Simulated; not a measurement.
# HfN/AlN/NbN: conductance against the thickness of the layer, part 3 of 7

Aim: the conductance of HfN/AlN/NbN junctions as the barrier thickens. The lower electrode is HfN rock salt(111), the upper one NbN rock salt(111); the barrier is AlN wurtzite(0001) (whole bilayers). In the first transport cell, after relaxation, the nearest pair of electrode and barrier is N–Al at 2.53 Å, at a slant, at the lower face and Nb–N at 2.09 Å, along the normal, at the upper one. All share a net of side 3.13 Å, which strains the lower electrode by -2.3 %, the upper one by +0.1 % and the barrier by +0.0 %, against typed lattice constants near PBE's. The first steps treat the bulk electrodes alone.

PBE DFT, plane waves, PAW files (the session's first sound run).

So far: The starting structure; The strained electrode, electrode HfN rock salt(111); The strained electrode, electrode NbN rock salt(111).

### Step 4. Relaxing the interfaces

System of this step: HfN/AlN/NbN. The cell holds 16 atoms: 2 Hf, 8 N, 4 Al and 2 Nb. Its edges and angles: a = 3.130 Å, b = 3.130 Å, c = 35.300 Å, α = 90.0°, β = 90.0°, γ = 120.0°. Vacuum lies along c.

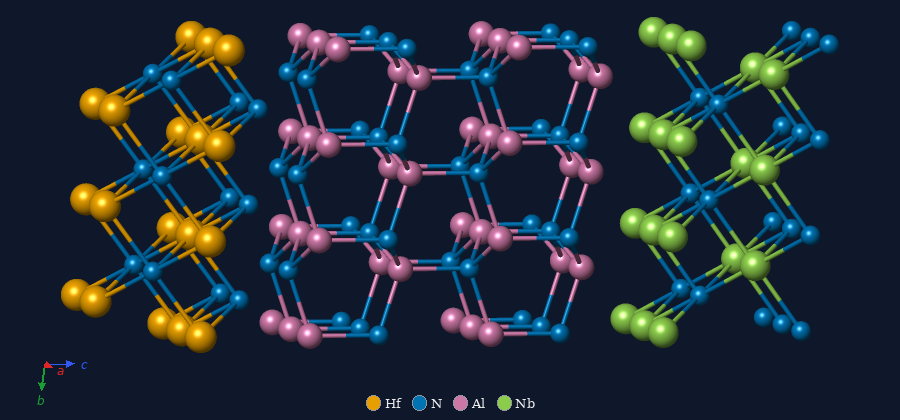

The cell of this step (hafnium orange, nitrogen blue, aluminium pink, niobium green). Bonds to atoms that aren't drawn are left out. 2×3×1 cells are drawn. Some periodic images of atoms are drawn too.

Tunnelling depends exponentially on distance, so the interfaces are relaxed first. A short slab in vacuum serves: only the barrier and the layers next to it are taken over, and later cells can add or drop layers in the barrier's middle. The dipole correction removes the field that unlike faces would set up across the vacuum.

Input file input.yaml:

```yaml
crystal:
  lattice:
    - [3.13, 0.0, 0.0]
    - [-1.565, 2.7106595138, 0.0]
    - [0.0, 0.0, 35.3002241245]
  atoms:
    - { symbol: Hf, position: [0.33333333, 0.66666667, 0.2266274563] }
    - { symbol: "N", position: [0.66666667, 0.33333333, 0.2642650419] }
    - { symbol: Hf, position: [0.0, 0.0, 0.3019026275] }
    - { symbol: "N", position: [0.33333333, 0.66666667, 0.3395402131] }
    - { symbol: "N", position: [0.66666667, 0.33333333, 0.3707014883] }
    - { symbol: Al, position: [0.0, 0.0, 0.3874821183] }
    - { symbol: "N", position: [0.0, 0.0, 0.4418058527] }
    - { symbol: Al, position: [0.66666667, 0.33333333, 0.4585864827] }
    - { symbol: "N", position: [0.66666667, 0.33333333, 0.5129102172] }
    - { symbol: Al, position: [0.0, 0.0, 0.5296908472] }
    - { symbol: "N", position: [0.0, 0.0, 0.5840145816] }
    - { symbol: Al, position: [0.66666667, 0.33333333, 0.6007952116] }
    - { symbol: Nb, position: [0.0, 0.0, 0.6650474844] }
    - { symbol: "N", position: [0.33333333, 0.66666667, 0.7011558375] }
    - { symbol: Nb, position: [0.66666667, 0.33333333, 0.7372641906] }
    - { symbol: "N", position: [0.0, 0.0, 0.7733725437] }
kpoints:
  mp_grid: { grid: [8, 8, 1] }
scf:
  occupations: { method: fermi_dirac, width: 0.1 }
  max_iter: 150
hamiltonian:
  xc: pbe
efield:
  axis: 3
  dipole_correction: true
relax:
  f_tol: 0.04
  max_steps: 60
output:
  forces: true
```

Launch:

```console
dft run input.yaml --threads 4 --pin off --max-ram 12288MiB --backend cpu --events-out ev --progress --plain --runs-dir out
```

Numbers of over 12 decimals in the logs are rounded to 6 here.

Output:

```text
[...]
Crystal: 16 atoms, lattice volume = 299.500 Å³
Basis set: ecut = 420 eV, 5805 PW (Γ), exchange–correlation on 48×48×480 points (8 copies of the dense FFT grid, shifted against one another)
Bands: 81, of which v1, the nominal top of the filled ones, is band 65 counted from 1 (64 counted from 0)
Symmetry: 6 space group operations
[...]
k-points: 10 of 64 (time reversal used)
[...]
SCF iter   1: F=—  HF=-45779.336742 eV  |F-HF|=—  |Δ(HF+E_count)|=         —  Δρ=2.87e-2  dr2=5.70e1  ethr=1.77e-3  p=-0.088 e·Å  D=-5.34e-2 V/Å  ΔV_dip=1.89 eV  dr2_dipole=9.92e0  V_vac-E_F(+/−)=7.40/5.51 eV  ⟨swp⟩=8.0  Hψ=3966  notcnv=0  defer=13
efield: sawtooth ramp at fractional position 0.9500 (placed from the atoms, in the widest stretch of the axis that holds none; the zero of the levels goes with the place), width 0.1000; the density the first Hamiltonian is built on has a dipole p = -0.088 e·Å; the dipole correction subtracts the counter field D = -5.34e-2 V/Å, which shifts the + side's vacuum level by +1.89 eV against the − side's; the planar-averaged density in the ramp window peaks in size at 2.0e-4 e/Å³
[...]
SCF iter   2: F=—  HF=-45779.875137 eV  |F-HF|=—  |Δ(HF+E_count)|=   5.38e-1  Δρ=4.17e-2  dr2=2.03e2  ethr=1.77e-3  p=-0.148 e·Å  D=-8.93e-2 V/Å  ΔV_dip=3.15 eV  dr2_dipole=1.04e2  V_vac-E_F(+/−)=7.78/4.63 eV  ⟨swp⟩=3.3  Hψ=1253  notcnv=0  defer=34  recentre
[...]
SCF iter  11: F=-45778.649216 eV  HF=-45778.649222 eV  |F-HF|=6.68e-6  |Δ(HF+E_count)|=   5.06e-7  Δρ=3.52e-5  dr2=8.65e-6  ethr=3.08e-8  p=-0.127 e·Å  D=-7.69e-2 V/Å  ΔV_dip=2.71 eV  dr2_dipole=4.04e-7  V_vac-E_F(+/−)=7.30/4.58 eV  ⟨swp⟩=5.1  Hψ=3040  notcnv=0
SCF 1 converged in 11 iterations: F = -45778.649216 eV  dr2 = 8.65e-6
[...]
relax step   1: F+E_penalty+E_count = -45778.64921574 eV  Δ(F+E_penalty+E_count) = +0.000e0 eV  max|allowed force component| = 6.019e0 eV/Å  Δτ_max = 0.0000 Å  (11 SCF iters, dr2 threshold 4.00e-5 eV, accepted)
[...]
SCF iter   1: F=—  HF=-45782.122383 eV  |F-HF|=—  |Δ(HF+E_count)|=         —  Δρ=2.32e-2  dr2=1.98e1  ethr=3.10e-3  p=-0.127 e·Å  D=-7.69e-2 V/Å  ΔV_dip=2.71 eV  dr2_dipole=3.89e0  V_vac-E_F(+/−)=7.50/4.79 eV  ⟨swp⟩=5.5  Hψ=2219  notcnv=0  defer=13
efield: sawtooth ramp at fractional position 0.9500 (handed on by an earlier solve), width 0.1000; the density the first Hamiltonian is built on has a dipole p = -0.127 e·Å; the dipole correction subtracts the counter field D = -7.69e-2 V/Å, which shifts the + side's vacuum level by +2.71 eV against the − side's; the planar-averaged density in the ramp window peaks in size at 7.8e-6 e/Å³
[...]
SCF iter   2: F=—  HF=-45781.776640 eV  |F-HF|=—  |Δ(HF+E_count)|=   3.46e-1  Δρ=2.10e-2  dr2=4.66e0  ethr=3.10e-3  p=-0.028 e·Å  D=-1.72e-2 V/Å  ΔV_dip=0.61 eV  dr2_dipole=1.89e-1  V_vac-E_F(+/−)=5.13/4.52 eV  ⟨swp⟩=3.2  Hψ=1548  notcnv=0  defer=29
[...]
SCF iter   8: F=-45781.524978 eV  HF=-45781.525007 eV  |F-HF|=2.91e-5  |Δ(HF+E_count)|=   4.13e-5  Δρ=8.21e-5  dr2=4.24e-5  ethr=7.69e-8  p=-0.065 e·Å  D=-3.95e-2 V/Å  ΔV_dip=1.39 eV  dr2_dipole=3.64e-7  V_vac-E_F(+/−)=6.05/4.66 eV  ⟨swp⟩=3.3  Hψ=3430  notcnv=0
SCF 2 converged in 8 iterations: F = -45781.524978 eV  dr2 = 4.24e-5
relax step   2: F+E_penalty+E_count = -45781.52497794 eV  Δ(F+E_penalty+E_count) = -2.876e0 eV  max|allowed force component| = 4.785e0 eV/Å  Δτ_max = 0.1948 Å  (8 SCF iters, dr2 threshold 1.00e-4 eV, accepted)
SCF iter   1: F=—  HF=-45783.138873 eV  |F-HF|=—  |Δ(HF+E_count)|=         —  Δρ=2.00e-2  dr2=1.01e1  ethr=3.10e-3  p=-0.065 e·Å  D=-3.95e-2 V/Å  ΔV_dip=1.39 eV  dr2_dipole=1.57e-1  V_vac-E_F(+/−)=6.16/4.77 eV  ⟨swp⟩=4.9  Hψ=2068  notcnv=0  defer=12
[...]
SCF iter   7: F=-45782.787043 eV  HF=-45782.787077 eV  |F-HF|=3.38e-5  |Δ(HF+E_count)|=   4.54e-6  Δρ=7.85e-5  dr2=3.76e-5  ethr=7.69e-8  p=-0.038 e·Å  D=-2.32e-2 V/Å  ΔV_dip=0.82 eV  dr2_dipole=1.07e-5  V_vac-E_F(+/−)=5.53/4.71 eV  ⟨swp⟩=3.3  Hψ=3161  notcnv=0
SCF 3 converged in 7 iterations: F = -45782.787043 eV  dr2 = 3.76e-5
[...]
relax step   3: F+E_penalty+E_count = -45782.78704346 eV  Δ(F+E_penalty+E_count) = -1.262e0 eV  max|allowed force component| = 1.508e0 eV/Å  Δτ_max = 0.1949 Å  (7 SCF iters, dr2 threshold 1.00e-4 eV, accepted)
[... from here on, the SCF cycles and remarks between the steps are left out ...]
relax step   4: F+E_penalty+E_count = -45783.33102208 eV  Δ(F+E_penalty+E_count) = -5.440e-1 eV  max|allowed force component| = 8.439e-1 eV/Å  Δτ_max = 0.1945 Å  (8 SCF iters, dr2 threshold 1.00e-4 eV, accepted)
relax step   5: F+E_penalty+E_count = -45783.66924858 eV  Δ(F+E_penalty+E_count) = -3.382e-1 eV  max|allowed force component| = 5.472e-1 eV/Å  Δτ_max = 0.2000 Å  (9 SCF iters, dr2 threshold 7.08e-5 eV, accepted)
relax step   6: F+E_penalty+E_count = -45783.79423963 eV  Δ(F+E_penalty+E_count) = -1.250e-1 eV  max|allowed force component| = 8.466e-1 eV/Å  Δτ_max = 0.2000 Å  (10 SCF iters, dr2 threshold 9.37e-5 eV, accepted)
relax step   7: F+E_penalty+E_count = -45783.78724657 eV  Δ(F+E_penalty+E_count) = +6.993e-3 eV  max|allowed force component| = 1.203e0 eV/Å  Δτ_max = 0.1747 Å  (8 SCF iters, dr2 threshold 1.00e-4 eV, rejected (line search))
relax step   8: F+E_penalty+E_count = -45783.85715454 eV  Δ(F+E_penalty+E_count) = -6.291e-2 eV  max|allowed force component| = 3.844e-1 eV/Å  Δτ_max = 0.0850 Å  (14 SCF iters, accepted)
relax step   9: F+E_penalty+E_count = -45783.89135808 eV  Δ(F+E_penalty+E_count) = -3.420e-2 eV  max|allowed force component| = 2.906e-1 eV/Å  Δτ_max = 0.1000 Å  (9 SCF iters, dr2 threshold 3.05e-5 eV, accepted)
relax step  10: F+E_penalty+E_count = -45783.93804742 eV  Δ(F+E_penalty+E_count) = -4.669e-2 eV  max|allowed force component| = 2.196e-1 eV/Å  Δτ_max = 0.1458 Å  (9 SCF iters, dr2 threshold 1.74e-5 eV, accepted)
relax step  11: F+E_penalty+E_count = -45784.08920397 eV  Δ(F+E_penalty+E_count) = -1.512e-1 eV  max|allowed force component| = 6.505e-1 eV/Å  Δτ_max = 0.1905 Å  (8 SCF iters, dr2 threshold 2.75e-5 eV, accepted)
relax step  12: F+E_penalty+E_count = -45784.31014723 eV  Δ(F+E_penalty+E_count) = -2.209e-1 eV  max|allowed force component| = 7.152e-1 eV/Å  Δτ_max = 0.1915 Å  (9 SCF iters, dr2 threshold 1.00e-4 eV, accepted)
relax step  13: F+E_penalty+E_count = -45784.37255450 eV  Δ(F+E_penalty+E_count) = -6.241e-2 eV  max|allowed force component| = 4.334e-1 eV/Å  Δτ_max = 0.0895 Å  (9 SCF iters, dr2 threshold 1.00e-4 eV, accepted)
relax step  14: F+E_penalty+E_count = -45784.43837420 eV  Δ(F+E_penalty+E_count) = -6.582e-2 eV  max|allowed force component| = 3.935e-1 eV/Å  Δτ_max = 0.1943 Å  (8 SCF iters, dr2 threshold 6.90e-5 eV, accepted)
relax step  15: F+E_penalty+E_count = -45784.63057199 eV  Δ(F+E_penalty+E_count) = -1.922e-1 eV  max|allowed force component| = 8.241e-1 eV/Å  Δτ_max = 0.1957 Å  (8 SCF iters, dr2 threshold 5.68e-5 eV, accepted)
relax step  16: F+E_penalty+E_count = -45784.96498106 eV  Δ(F+E_penalty+E_count) = -3.344e-1 eV  max|allowed force component| = 1.202e0 eV/Å  Δτ_max = 0.1942 Å  (7 SCF iters, dr2 threshold 1.00e-4 eV, accepted)
relax step  17: F+E_penalty+E_count = -45785.41882436 eV  Δ(F+E_penalty+E_count) = -4.538e-1 eV  max|allowed force component| = 1.322e0 eV/Å  Δτ_max = 0.1943 Å  (7 SCF iters, dr2 threshold 1.00e-4 eV, accepted)
relax step  18: F+E_penalty+E_count = -45785.86031237 eV  Δ(F+E_penalty+E_count) = -4.415e-1 eV  max|allowed force component| = 8.835e-1 eV/Å  Δτ_max = 0.1948 Å  (7 SCF iters, dr2 threshold 1.00e-4 eV, accepted)
relax step  19: F+E_penalty+E_count = -45786.17055652 eV  Δ(F+E_penalty+E_count) = -3.102e-1 eV  max|allowed force component| = 8.598e-1 eV/Å  Δτ_max = 0.1910 Å  (7 SCF iters, dr2 threshold 1.00e-4 eV, accepted)
relax step  20: F+E_penalty+E_count = -45786.11904151 eV  Δ(F+E_penalty+E_count) = +5.152e-2 eV  max|allowed force component| = 1.311e0 eV/Å  Δτ_max = 0.1947 Å  (8 SCF iters, dr2 threshold 1.00e-4 eV, rejected (line search))
relax step  21: F+E_penalty+E_count = -45786.24170301 eV  Δ(F+E_penalty+E_count) = -7.115e-2 eV  max|allowed force component| = 1.425e-1 eV/Å  Δτ_max = 0.0941 Å  (10 SCF iters, accepted)
SCF iter   1: F=—  HF=-45786.250692 eV  |F-HF|=—  |Δ(HF+E_count)|=         —  Δρ=2.67e-3  dr2=1.04e-1  ethr=1.52e-3  p=-0.064 e·Å  D=-3.88e-2 V/Å  ΔV_dip=1.37 eV  dr2_dipole=6.85e-2  V_vac-E_F(+/−)=5.88/4.51 eV  ⟨swp⟩=2.8  Hψ=1239  notcnv=0  defer=34
[...]
SCF iter   9: F=-45786.245287 eV  HF=-45786.245287 eV  |F-HF|=4.16e-9  |Δ(HF+E_count)|=   1.00e-7  Δρ=2.58e-6  dr2=5.48e-8  ethr=7.69e-11  p=-0.065 e·Å  D=-3.93e-2 V/Å  ΔV_dip=1.39 eV  dr2_dipole=1.08e-8  V_vac-E_F(+/−)=5.88/4.49 eV  ⟨swp⟩=5.7  Hψ=3097  notcnv=0
SCF 22 converged in 9 iterations: F = -45786.245287 eV  dr2 = 5.48e-8
relax step  22: F+E_penalty+E_count = -45786.24528699 eV  Δ(F+E_penalty+E_count) = -3.584e-3 eV  max|allowed force component| = 1.742e-2 eV/Å  Δτ_max = 0.0287 Å  (9 SCF iters, accepted)
SCF converged after 9 iterations
Free energy (F): -45786.245287 eV
[...]
Internal energy: -45786.064603 eV  (E = F + TS)
E sigma→0 (E₀):  -45786.154945 eV
Entropy (-TS):   -0.180684 eV (-11.293 meV/atom)
Fermi energy:    6.595887 eV
Dipole field:    D = -0.039230 V/Å  (p = -0.064931 e·Å, saw-weighted, corrected)
Work function:   Φ+ = 5.8811 eV   Φ− = 4.4963 eV
Levels:          The Fermi level and band energies are counted from a zero that moves with the ramp; work functions are not
[...]
--- Forces (eV/Å), atoms counted from 1 ---
  atom   1  Hf     0.00000000    -0.00000000     0.01428218
  atom   2  N      0.00000000     0.00000000    -0.01219627
  atom   3  Hf     0.00000000    -0.00000000    -0.01666451
  atom   4  N      0.00000000     0.00000000     0.01049297
  atom   5  N     -0.00000000    -0.00000000     0.00832378
  atom   6  Al     0.00000000     0.00000000    -0.00381444
  atom   7  N     -0.00000000     0.00000000     0.00286265
  atom   8  Al     0.00000000    -0.00000000    -0.01641399
  atom   9  N      0.00000000     0.00000000    -0.01024848
  atom  10  Al     0.00000000     0.00000000     0.01684512
  atom  11  N      0.00000000     0.00000000    -0.00134207
  atom  12  Al     0.00000000    -0.00000000     0.01528600
  atom  13  Nb    -0.00000000    -0.00000000    -0.00819901
  atom  14  N      0.00000000     0.00000000    -0.01075212
  atom  15  Nb    -0.00000000    -0.00000000     0.01741692
  atom  16  N      0.00000000    -0.00000000    -0.00598169
  max |Σ_I F_I| component: 1.03e-4 eV/Å
--- Relaxed structure (22 steps of the walk, 20 accepted, 0 SCFs on fresh bases) ---
  F+E_penalty+E_count = -45786.24528699 eV   max|allowed force component| = 1.742e-2 eV/Å
  atoms:
    - { symbol: Hf, position: [0.333333, 0.666667, 0.214971] }
    - { symbol: N, position: [0.666667, 0.333333, 0.253273] }
    - { symbol: Hf, position: [-4.995785094607369e-17, 3.469446951953614e-17, 0.292137] }
    - { symbol: N, position: [0.333333, 0.666667, 0.325489] }
    - { symbol: N, position: [0.666667, 0.333333, 0.393674] }
    - { symbol: Al, position: [-5.253377539559087e-17, 3.4694469519536154e-17, 0.375659] }
    - { symbol: N, position: [-8.647696683278464e-18, 3.469446951953614e-17, 0.465033] }
    - { symbol: Al, position: [0.666667, 0.333333, 0.447292] }
    - { symbol: N, position: [0.666667, 0.333333, 0.536355] }
    - { symbol: Al, position: [-5.1543216760649923e-17, 3.469446951953614e-17, 0.518659] }
    - { symbol: N, position: [-9.240803860958322e-18, 3.469446951953614e-17, 0.606768] }
    - { symbol: Al, position: [0.666667, 0.333333, 0.590098] }
    - { symbol: Nb, position: [-3.668202932988494e-17, 3.4694469519536136e-17, 0.665885] }
    - { symbol: N, position: [0.333333, 0.666667, 0.702611] }
    - { symbol: Nb, position: [0.666667, 0.333333, 0.740796] }
    - { symbol: N, position: [-4.6381921196734066e-17, 3.4694469519536123e-17, 0.766463] }
```

Run time: 2.3 min. Hardware: 4 threads of Arm Neoverse V1, shared host; peak memory 0.91 GiB; 8.9 min of CPU time.

Step by step:

```csv
step,energy less that of the first step (eV),largest force component (eV/Å)
1,0.0000,6.0192
2,-2.8758,4.7853
3,-4.1378,1.5082
4,-4.6818,0.8439
5,-5.0200,0.5472
6,-5.1450,0.8466
7,-5.1380,1.2032
8,-5.2079,0.3844
9,-5.2421,0.2906
10,-5.2888,0.2196
11,-5.4400,0.6505
12,-5.6609,0.7152
13,-5.7233,0.4334
14,-5.7892,0.3935
15,-5.9814,0.8241
16,-6.3158,1.2024
17,-6.7696,1.3217
18,-7.2111,0.8835
19,-7.5213,0.8598
20,-7.4698,1.3107
21,-7.5925,0.1425
22,-7.5961,0.0174
```

Relaxation steps 7, 20 were tried and not accepted.

The run keeps the 6 symmetry operations that it works with, so distortions that break them were not tested.

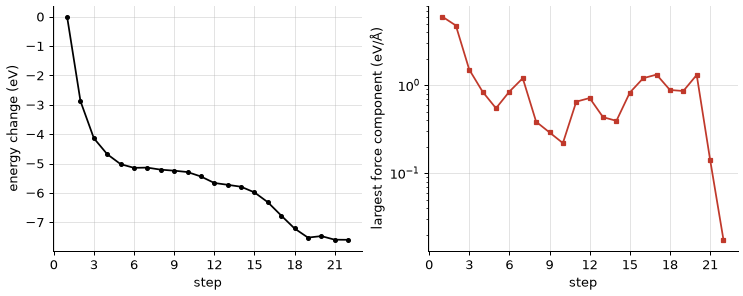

Energy and largest force along the relaxation.

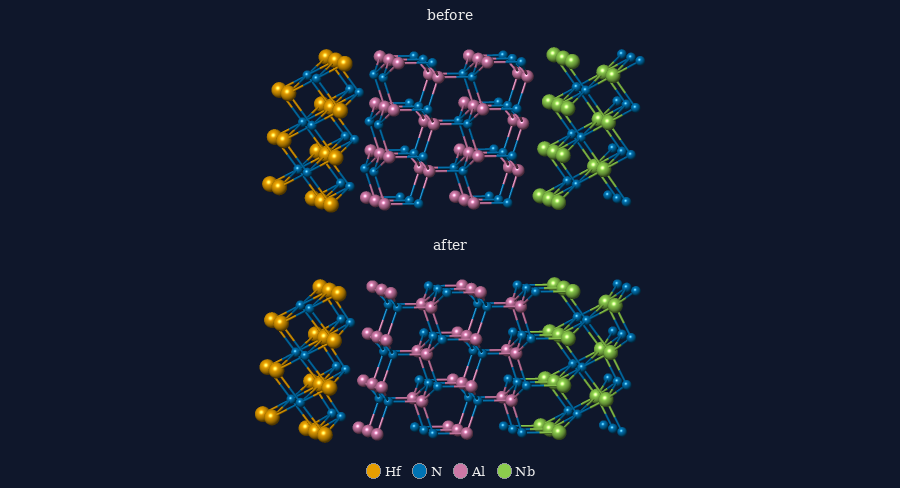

Before and after, at one scale. Bonds to atoms that aren't drawn are left out.

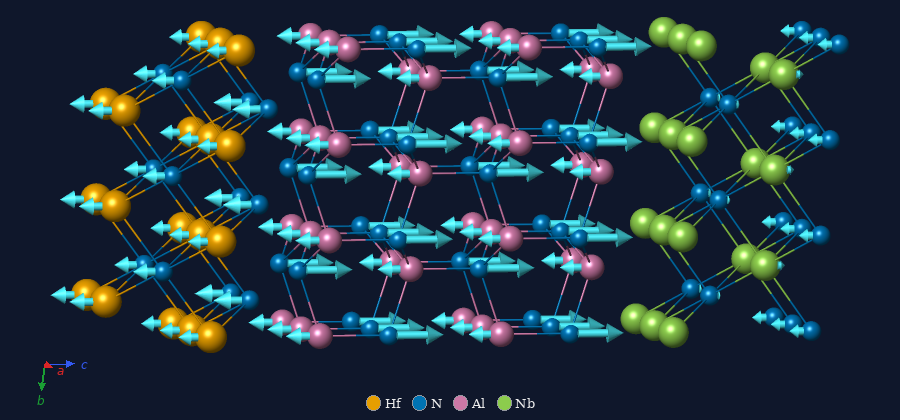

Displacements in the relaxation, exaggerated; the longest in the cell stands for 0.83 Å. Bonds to atoms that aren't drawn are left out. 2×3×1 cells are drawn. Some periodic images of atoms are drawn too.

The atoms that moved most (Å):

```csv
atom,dx,dy,dz,length
N9,0.000,0.000,0.828,0.828
N7,0.000,0.000,0.820,0.820
N5,0.000,0.000,0.811,0.811
N11,0.000,0.000,0.803,0.803
N4,0.000,0.000,-0.496,0.496
Al6,0.000,0.000,-0.417,0.417
Hf1,0.000,0.000,-0.411,0.411
Al8,0.000,0.000,-0.399,0.399
```

This step gave:

- free energy: -45786.2453 eV
- Fermi energy: 6.596 eV

The largest force component on a free atom ends at 0.017 eV/Å. At one or more of this run's solves the program warned of density in the dipole ramp over its bound, where dipole, forces and levels can be off.

(Part 3 of 7 ends here.)

[Logs are printed without paths, hosts, clocks, repeated set-up lines and the standing remarks that a program may print on its own settings, such as how far it seeks lower states.]

[Hosts, paths, dates, database ids (printed as entryN), source tags and the programs' standing remarks are cut or masked in the printed files.]
